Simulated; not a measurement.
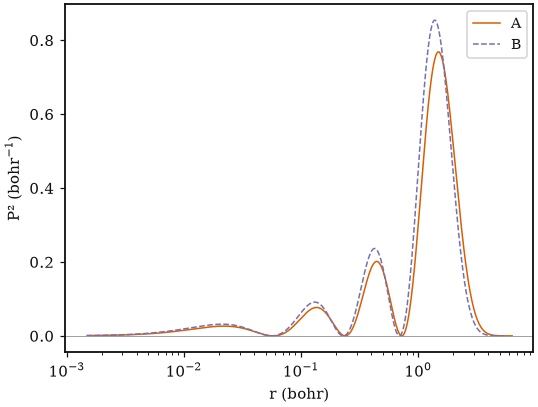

Two nuclei with the same 30 electrons, [Ar] 3d10 4s2, were computed: As³⁺; Se⁴⁺. All numbers are computed, not measured: scalar-relativistic Kohn-Sham, LB94 model potential, spin-polarised, spherical densities, finite nucleus (the in-house radial solver).

The plot shows P² of the 4s down orbital in both runs (large components where relativistic).

**Assign A and B.**

A is As³⁺ (⟨r⟩ = 1.70 bohr, eigenvalue −52.4 eV); B is Se⁴⁺ (⟨r⟩ = 1.55 bohr, eigenvalue −70.6 eV). The larger nuclear charge pulls the orbital in.

Of two timed runs behind this, the shorter needed 6.4 s of wall time and the longer 6.8 s, on one thread (processor not recorded).
